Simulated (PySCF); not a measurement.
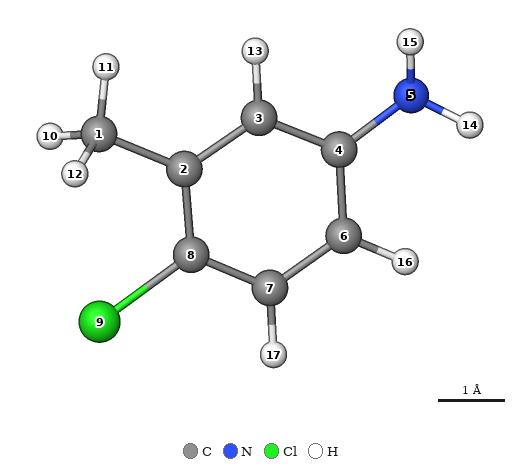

**Figure 1.** The structure as given in the input (ball-and-stick view, seen at a tilt; atoms are numbered from 1 in the order of the input). Bond lengths as drawn: C–C 1.38 to 1.50 Å, C–Cl 1.74 Å, C–H 1.08 to 1.09 Å, C–N 1.38 Å and H–N 1.01 Å.

# NMR shielding calculation, with input and output: C7H8ClN

System: C7H8ClN (4-chloro-3-methylaniline), SMILES Cc1cc(N)ccc1Cl.
Method: GIAO PBE0/pcSseg-1 NMR shielding, non-relativistic, gas phase (PySCF 2.14.0).

The geometry comes from this level: GFN2-xTB. Figures and captions count atoms from 1; the log counts them from 0 in places.

## Input file
```
{"job": {"kind": "nmr", "xc": "PBE0", "basis": "pcSseg-1", "pop": true}, "charge": 0, "multiplicity": 1}
C      2.336536    -0.711872     0.523747
C      1.012226    -0.141964     0.124813
C     -0.168148    -0.815033     0.390177
C     -1.410625    -0.295466     0.024873
N     -2.563047    -1.022892     0.234797
C     -1.456387     0.940595    -0.620203
C     -0.290352     1.627087    -0.892044
C      0.929676     1.088233    -0.523207
Cl     2.380445     1.973183    -0.876608
H      2.962606    -0.859335    -0.355219
H      2.211347    -1.664297     1.031430
H      2.859208    -0.022579     1.185553
H     -0.127056    -1.771604     0.892003
H     -3.428557    -0.508968     0.214777
H     -2.519259    -1.746550     0.933385
H     -2.408884     1.359461    -0.909148
H     -0.326728     2.584032    -1.389036
```

The first line tells a small driver script what to run in PySCF; the rest is the geometry in Å.

Run on 1 CPU thread, shared host.

Run as:
```bash
OMP_NUM_THREADS=1 python <driver script> task.json out
```

## The program's output
```
coarse grid: 15248 points
cycle   1  E = -785.8265034809  dE =  1.589e+00  |g| = 4.338e-01  |ddm| = 4.250e+00
cycle   2  E = -785.8291184823  dE = -2.615e-03  |g| = 4.448e-01  |ddm| = 8.906e-01
cycle   3  E = -785.8741317507  dE = -4.501e-02  |g| = 7.448e-02  |ddm| = 4.088e-01
cycle   4  E = -785.8752092574  dE = -1.078e-03  |g| = 4.297e-02  |ddm| = 1.460e-01
cycle   5  E = -785.8756741968  dE = -4.649e-04  |g| = 1.190e-02  |ddm| = 6.254e-02
cycle   6  E = -785.8757076459  dE = -3.345e-05  |g| = 2.128e-03  |ddm| = 1.509e-02
cycle   7  E = -785.8757085659  dE = -9.200e-07  |g| = 9.690e-04  |ddm| = 3.111e-03
final grid: 144176 points
cycle   8  E = -785.9250468700  dE = -4.234e-05  |g| = 8.757e-03  |ddm| = 5.429e-02
cycle   9  E = -785.9250433280  dE =  3.542e-06  |g| = 9.490e-03  |ddm| = 2.116e-02
cycle  10  E = -785.9250655477  dE = -2.222e-05  |g| = 9.778e-04  |ddm| = 1.180e-02
cycle  11  E = -785.9250657267  dE = -1.790e-07  |g| = 2.480e-04  |ddm| = 1.331e-03
cycle  12  E = -785.9250657395  dE = -1.278e-08  |g| = 8.013e-05  |ddm| = 2.655e-04
cycle  13  E = -785.9250657409  dE = -1.415e-09  |g| = 3.116e-05  |ddm| = 1.296e-04
cycle  14  E = -785.9250657412  dE = -2.456e-10  |g| = 1.101e-05  |ddm| = 4.695e-05
```

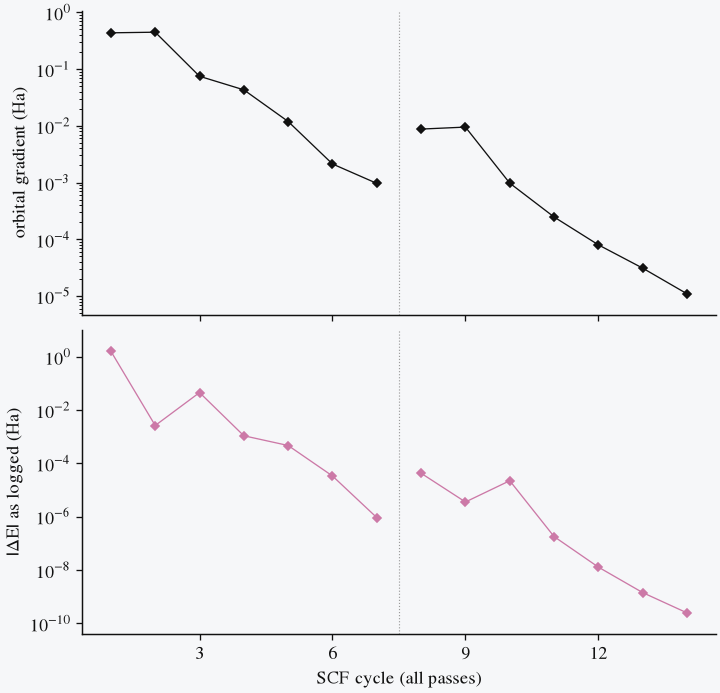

**Figure 2.** Convergence of the self-consistent field: orbital gradient and size of the energy change against the SCF cycle. The dotted line marks the change from a coarse to the final integration grid. The first 7 cycles use a coarse grid, the final grid takes over at cycle 8, and the field converges after 14 cycles in all.

```
converged SCF energy = -785.9250657412

GIAO shielding tensors (ppm)
atom      isotropic    diamagn.    paramagn.     s11        s22        s33       span
  0 C      162.965     244.132     -81.167    147.381    158.954    182.560     35.179
  1 C       43.743     257.339    -213.596    -48.788     14.123    165.894    214.682
  2 C       68.627     253.670    -185.043    -12.155     73.097    144.940    157.095
  3 C       36.129     254.512    -218.383    -52.672      8.493    152.566    205.239
  4 N      192.190     315.962    -123.772    158.737    162.549    255.284     96.547
  5 C       71.785     254.351    -182.566    -12.503     66.702    161.157    173.660
  6 C       50.917     250.284    -199.367    -47.540     45.498    154.793    202.333
  7 C       55.052     254.067    -199.014    -32.534     81.874    115.817    148.352
  8 Cl     756.468    1146.708    -390.240    591.640    697.729    980.036    388.396
  9 H       29.161      27.686       1.475     24.143     28.598     34.742     10.599
 10 H       29.767      29.096       0.671     24.346     29.234     35.720     11.374
 11 H       29.173      27.814       1.359     24.116     28.799     34.605     10.489
 12 H       25.115      34.253      -9.139     20.752     24.523     30.068      9.316
 13 H       28.403      30.681      -2.277     21.439     27.200     36.570     15.131
 14 H       28.369      31.810      -3.442     21.353     27.500     36.253     14.900
 15 H       25.202      31.564      -6.362     21.327     25.782     28.496      7.169
 16 H       24.368      30.680      -6.311     20.133     24.101     28.871      8.738
```

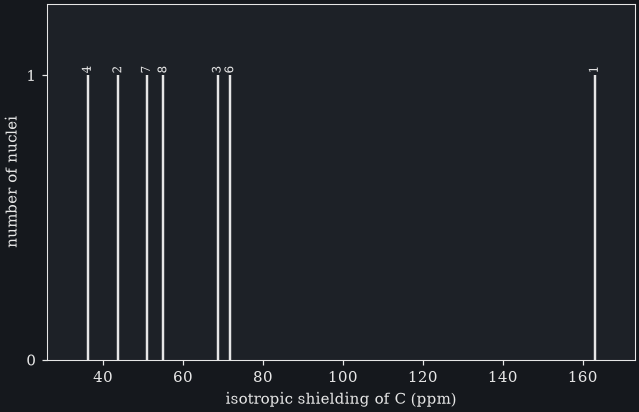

**Figure 3.** Isotropic shieldings of the carbon nuclei in this fixed geometry, labelled by atom number; shielding grows to the right, so chemical shift grows to the left. The least shielded is C4 (36.1 ppm), the most shielded C1 (163.0 ppm).

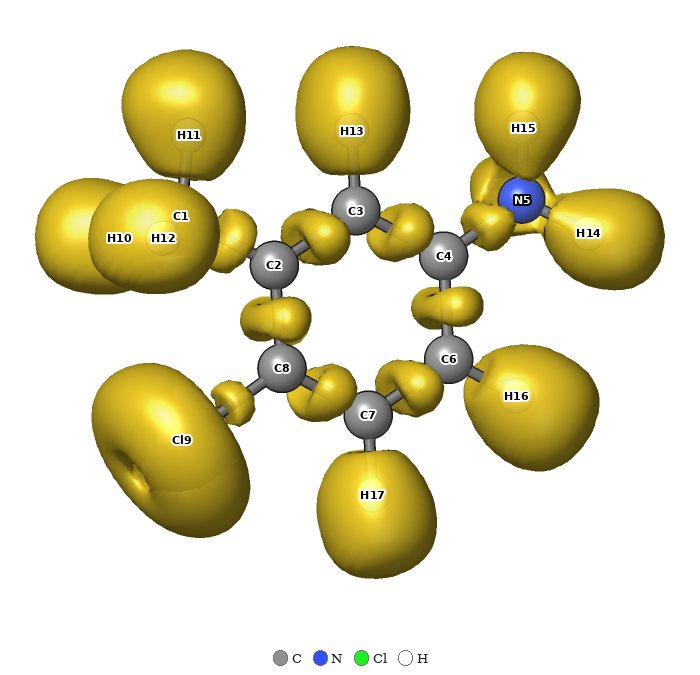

**Figure 4.** Isosurface of the ELF at 0.8 (yellow), seen at a tilt. Core shells and regions of very low density are left out. C–C (1.38 Å): the ELF peaks at about 0.95 between the atoms, as expected for localised, shared-pair bonding.

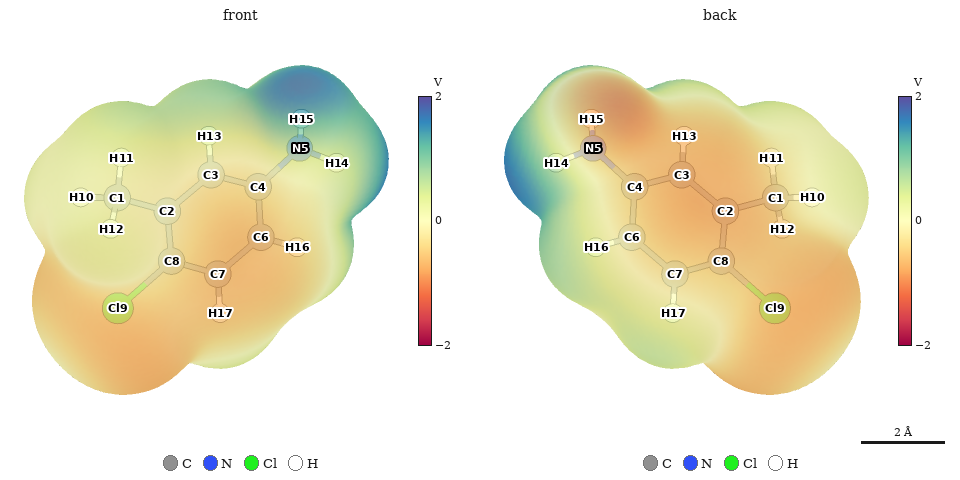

**Figure 5.** The molecular electrostatic potential painted on the density surface at 0.001 e/bohr³, seen at a tilt and from behind; red is negative and blue positive. A positive charge is drawn to the negative regions and a negative charge to the positive ones. Its dipole moment is 3.32 D.

## Key numbers

```tsv
quantity	value
outcome	converged
total energy	−785.925066 hartree
HOMO	−5.87 eV
LUMO	−0.19 eV
dipole moment	3.32 D
isotropic shielding, C	36.1 to 163.0 ppm
isotropic shielding, N	192.2 ppm
isotropic shielding, Cl	756.5 ppm
isotropic shielding, H	24.4 to 29.8 ppm
wall time	28 s
peak memory	0.88 GiB
```

## Notes

Settings chosen away from the usual ones: PBE0/pcSseg-1.

Hardware: one thread of Intel Xeon 6975P-C. The machine was shared with other jobs.
